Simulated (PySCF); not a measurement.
## Geometry relaxation, with input and output: C2H6BNSi

C2H6BNSi, SMILES NBC#C[SiH3], computed with PBE0-D3(BJ)/def2-SVP geometry optimisation, gas phase (PySCF 2.14.0).

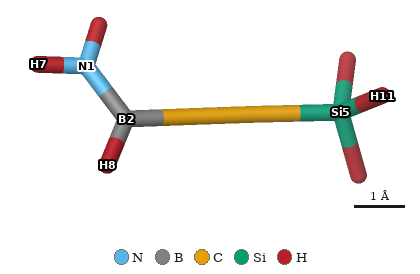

*The input geometry (stick view, seen at a tilt; atoms are numbered from 1 in the order of the input).*

Bond lengths as drawn: B–C 1.50 Å, B–H 1.16 Å, B–N 1.36 Å, C–C 1.27 Å, C–Si 1.81 Å, H–N 1.01 to 1.02 Å and H–Si 1.44 to 1.48 Å.

**Input**
```
{"job": {"xc": "PBE0", "basis": "def2-SVP", "d3": "d3bj", "grid": 1, "shake": 0.01, "kind": "geom"}, "charge": 0, "multiplicity": 1}
N     -2.575500     0.490310     0.793450
B     -1.883030    -0.159280    -0.187040
C     -0.379340    -0.161750    -0.126310
C      0.885970    -0.172560    -0.076250
Si     2.691770    -0.219920    -0.018560
H     -2.166610     1.015170     1.549290
H     -3.590860     0.560390     0.812860
H     -2.428820    -0.707130    -1.053240
H      3.222850    -0.013390    -1.342110
H      3.157700     0.860450     0.885340
H      3.103980    -1.518120     0.531850
```

The first line tells a small driver script what to run in PySCF; the rest is the geometry in Å.

Launched with:
```bash
OMP_NUM_THREADS=1 python <driver script> task.json out
```

**Output**
```
step   0  E = -448.37856587  max force = 0.090020
step   1  E = -448.38407663  max force = 0.007604
step   2  E = -448.38468180  max force = 0.008229
step   3  E = -448.38544134  max force = 0.012494
step   4  E = -448.38571021  max force = 0.002065
step   5  E = -448.38576951  max force = 0.001465
step   6  E = -448.38579141  max force = 0.000737
step   7  E = -448.38580328  max force = 0.000417
optimisation converged
```

**Trajectory as extended XYZ (Å, eV, eV/Å), 8 frames, from step=0 to step=7**
```
11
Properties=species:S:1:pos:R:3:forces:R:3 step=0 energy=-12201.00224
N    -2.5755    0.4903    0.7934   -1.5043   0.6698   0.7749
B    -1.8830   -0.1593   -0.1870    0.5843   0.0781   0.1679
C    -0.3793   -0.1618   -0.1263    4.6290  -0.0881   0.0970
C     0.8860   -0.1726   -0.0762   -4.2065   0.0014  -0.2152
Si    2.6918   -0.2199   -0.0186   -0.2329   0.1983   0.7873
H    -2.1666    1.0152    1.5493    0.3613   0.0257   0.1340
H    -3.5909    0.5604    0.8129    0.2327  -0.1448  -0.1394
H    -2.4288   -0.7071   -1.0532   -0.7026  -0.5632  -0.8797
H     3.2229   -0.0134   -1.3421    0.4573   0.0990  -0.9323
H     3.1577    0.8605    0.8853    0.1676   0.1314   0.0958
H     3.1040   -1.5181    0.5319    0.2143  -0.4076   0.1096
11
Properties=species:S:1:pos:R:3:forces:R:3 step=1 energy=-12201.15219
N    -2.6418    0.5640    0.8888    0.0205   0.1300   0.0543
B    -1.8664   -0.0726   -0.0691    0.0041  -0.0097  -0.0123
C    -0.3327   -0.0873   -0.0252    0.3030  -0.3338  -0.3910
C     0.8785   -0.2485   -0.1713   -0.3581   0.3285   0.3887
Si    2.7052   -0.2953   -0.1156    0.0091   0.0180   0.0333
H    -2.2576    1.0924    1.6609    0.0346  -0.0183   0.0419
H    -3.6502    0.5814    0.8416   -0.0617  -0.0181   0.0018
H    -2.4213   -0.6471   -0.9763   -0.0219  -0.0181  -0.0162
H     3.2728   -0.0932   -1.4753    0.0358  -0.0125  -0.0864
H     3.2015    0.7886    0.7836    0.0063   0.0062  -0.0064
H     3.1512   -1.6081    0.4269    0.0282  -0.0722  -0.0076
11
Properties=species:S:1:pos:R:3:forces:R:3 step=2 energy=-12201.16866
N    -2.6029    0.5669    0.8852   -0.1405   0.0342  -0.0499
B    -1.8884   -0.0934   -0.1068    0.0967   0.1010   0.1778
C    -0.3540   -0.1128   -0.0616   -0.0542  -0.3219  -0.4232
C     0.8597   -0.2467   -0.1695    0.1211   0.2373   0.3064
Si    2.6893   -0.2834   -0.0974   -0.0050  -0.0357  -0.0383
H    -2.1623    1.0682    1.6462    0.0020  -0.0250  -0.0043
H    -3.6129    0.6134    0.8868   -0.0072  -0.0014   0.0259
H    -2.4738   -0.6595   -1.0015   -0.0120   0.0282   0.0351
H     3.2665   -0.0855   -1.4589    0.0006  -0.0105  -0.0075
H     3.1772    0.8055    0.8007   -0.0019  -0.0029  -0.0064
H     3.1408   -1.5984    0.4460    0.0004  -0.0032  -0.0156
11
Properties=species:S:1:pos:R:3:forces:R:3 step=3 energy=-12201.18933
N    -2.5953    0.5787    0.8799    0.1091  -0.0823  -0.0954
B    -1.8995   -0.0983   -0.1206   -0.0459   0.0512   0.0979
C    -0.3617   -0.1524   -0.1103   -0.6321  -0.0471  -0.0859
C     0.8554   -0.2359   -0.1516    0.6425   0.0727   0.1427
Si    2.6891   -0.2746   -0.0825   -0.0108  -0.1150  -0.1574
H    -2.1184    1.0433    1.6431   -0.0832   0.0263   0.0012
H    -3.6064    0.6377    0.9111    0.1250  -0.0122  -0.0019
H    -2.5183   -0.6521   -1.0005    0.0002   0.0260   0.0072
H     3.2599   -0.0909   -1.4564   -0.0498   0.0021   0.1064
H     3.1896    0.8168    0.8053   -0.0126  -0.0135  -0.0014
H     3.1446   -1.5979    0.4516   -0.0422   0.0917  -0.0134
11
Properties=species:S:1:pos:R:3:forces:R:3 step=4 energy=-12201.19665
N    -2.5743    0.5816    0.8787   -0.0338  -0.0663  -0.0362
B    -1.9042   -0.1054   -0.1300    0.0421   0.0514   0.0785
C    -0.3690   -0.1707   -0.1305   -0.0357  -0.0091  -0.0166
C     0.8553   -0.2260   -0.1352    0.0508   0.0289   0.0537
Si    2.6862   -0.2723   -0.0791   -0.0089  -0.0636  -0.1062
H    -2.1074    1.0461    1.6477    0.0336  -0.0068  -0.0435
H    -3.5831    0.6390    0.9169   -0.0034   0.0016  -0.0111
H    -2.5427   -0.6484   -1.0016   -0.0065   0.0176   0.0114
H     3.2461   -0.0908   -1.4541   -0.0247   0.0115   0.0515
H     3.1955    0.8161    0.8058    0.0039  -0.0012   0.0079
H     3.1368   -1.5951    0.4505   -0.0173   0.0361   0.0105
11
Properties=species:S:1:pos:R:3:forces:R:3 step=5 energy=-12201.19826
N    -2.5788    0.5784    0.8777    0.0069  -0.0213   0.0182
B    -1.9013   -0.1047   -0.1254   -0.0049  -0.0049  -0.0245
C    -0.3677   -0.1667   -0.1223    0.0742   0.0026   0.0037
C     0.8576   -0.2173   -0.1220   -0.0753   0.0146   0.0216
Si    2.6862   -0.2739   -0.0828    0.0014  -0.0132  -0.0292
H    -2.1060    1.0466    1.6402   -0.0085   0.0139   0.0054
H    -3.5874    0.6351    0.9145   -0.0032   0.0089  -0.0029
H    -2.5370   -0.6466   -0.9992    0.0009  -0.0034  -0.0039
H     3.2346   -0.0899   -1.4584   -0.0013   0.0081  -0.0043
H     3.2076    0.8097    0.8013    0.0083   0.0013   0.0043
H     3.1314   -1.5963    0.4456    0.0017  -0.0066   0.0116
11
Properties=species:S:1:pos:R:3:forces:R:3 step=6 energy=-12201.19886
N    -2.5862    0.5758    0.8795   -0.0002   0.0040   0.0284
B    -1.8972   -0.1022   -0.1186   -0.0076  -0.0147  -0.0379
C    -0.3636   -0.1591   -0.1098    0.0038   0.0097   0.0111
C     0.8609   -0.2092   -0.1098   -0.0106   0.0046   0.0078
Si    2.6892   -0.2765   -0.0882    0.0042   0.0066   0.0122
H    -2.1251    1.0527    1.6439    0.0009   0.0040   0.0046
H    -3.5954    0.6289    0.9047   -0.0060   0.0057  -0.0018
H    -2.5255   -0.6462   -0.9966    0.0024  -0.0073  -0.0044
H     3.2252   -0.0909   -1.4675    0.0043   0.0008  -0.0182
H     3.2262    0.8020    0.7935    0.0044  -0.0014  -0.0022
H     3.1306   -1.6009    0.4380    0.0043  -0.0119   0.0005
11
Properties=species:S:1:pos:R:3:forces:R:3 step=7 energy=-12201.19918
N    -2.5929    0.5739    0.8818    0.0004   0.0089   0.0092
B    -1.8954   -0.1002   -0.1136   -0.0073  -0.0075  -0.0156
C    -0.3614   -0.1510   -0.0969    0.0059   0.0041   0.0043
C     0.8632   -0.2002   -0.0962   -0.0077  -0.0002  -0.0003
Si    2.6917   -0.2784   -0.0926    0.0020   0.0098   0.0214
H    -2.1378    1.0554    1.6470   -0.0010  -0.0012   0.0034
H    -3.6024    0.6267    0.8988    0.0012   0.0007   0.0016
H    -2.5160   -0.6472   -0.9955    0.0038  -0.0030  -0.0007
H     3.2137   -0.0931   -1.4777    0.0020  -0.0048  -0.0100
H     3.2466    0.7948    0.7849   -0.0008  -0.0016  -0.0046
H     3.1299   -1.6063    0.4292    0.0015  -0.0052  -0.0085
```

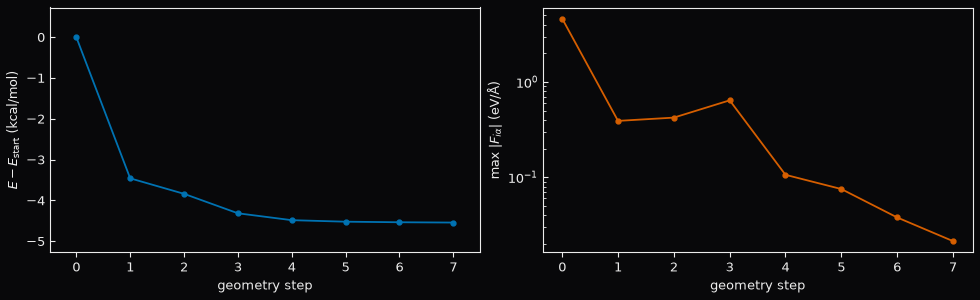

*Progress of the relaxation, step by step (steps are counted from 0).*

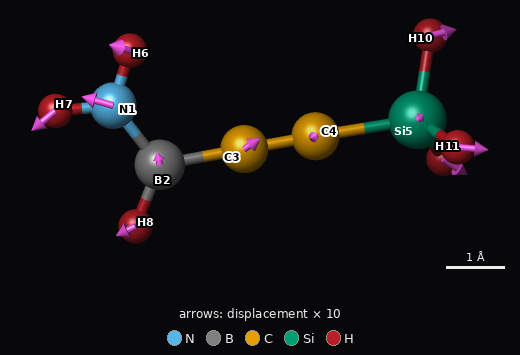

*The starting structure with the displacements as pink arrows, magnified 10 times (ball-and-stick view, seen at a tilt). The two geometries are laid on each other by the best rigid fit.*

The largest move after the best rigid fit is that of N1, 0.058 Å. Largest moves by element: N 0.058 Å, H 0.056 Å, C 0.035 Å, B 0.022 Å, Si 0.015 Å. Distances before and after: Si5–H9 1.441 → 1.492 Å, B2–H8 1.161 → 1.209 Å, C3–C4 1.266 → 1.226 Å, B2–C3 1.505 → 1.535 Å. Among the angles that change: H6–N1–H7 110.8° → 114.3°, N1–B2–H8 121.5° → 119.0°, B2–N1–H6 125.5° → 123.1°. Over 7 geometry steps the energy falls by 4.54 kcal/mol. Largest force component: 4.6 eV/Å at the start, 0.021 eV/Å at the end. (Atoms are counted from 1 in the order of the input.)

**Key numbers**

```tsv
quantity	value
outcome	converged
total energy	−448.385803 hartree
dipole moment	2.37 D
point group	C1
hardware	1 CPU thread, shared host
wall time	24 s
peak memory	0.41 GiB
```

Hardware used: one thread of Arm Neoverse V2. The machine was shared with other jobs.
